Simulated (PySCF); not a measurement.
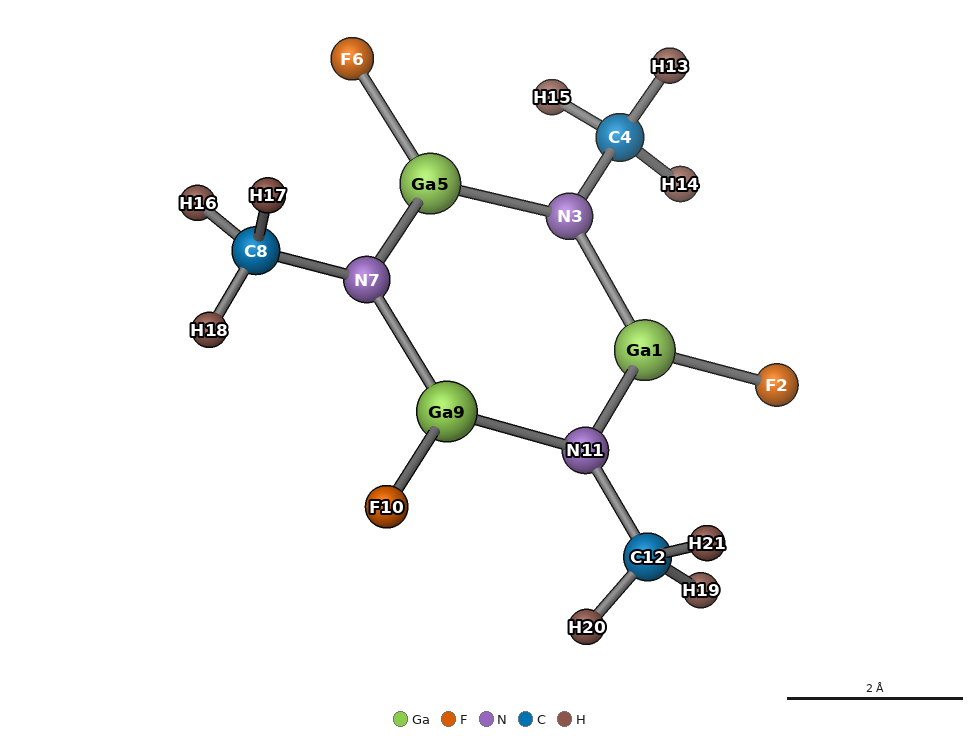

The atoms are numbered. The geometry was computed by an optimisation with PBE0-D3(BJ)/def2-SVP. No frequency run is at hand to confirm it as a minimum.

Give the bond lengths. Leave out bonds to hydrogen.

| bond | length (Å) |
| --- | --- |
| Ga1–F2 | 1.755 |
| Ga1–N3 | 1.824 |
| Ga1–N11 | 1.824 |
| N3–C4 | 1.462 |
| N3–Ga5 | 1.825 |
| Ga5–F6 | 1.755 |
| Ga5–N7 | 1.824 |
| N7–C8 | 1.462 |
| N7–Ga9 | 1.824 |
| Ga9–F10 | 1.755 |
| Ga9–N11 | 1.824 |
| N11–C12 | 1.461 |

Timing: a run of the PBE0-D3(BJ)/def2-SVP geometry optimisation behind this (21 atoms in its input) took 5.6 min of wall time on 2 threads of Intel Xeon Platinum 8375C, with a peak memory of 2.5 GiB. The host was shared with other jobs.
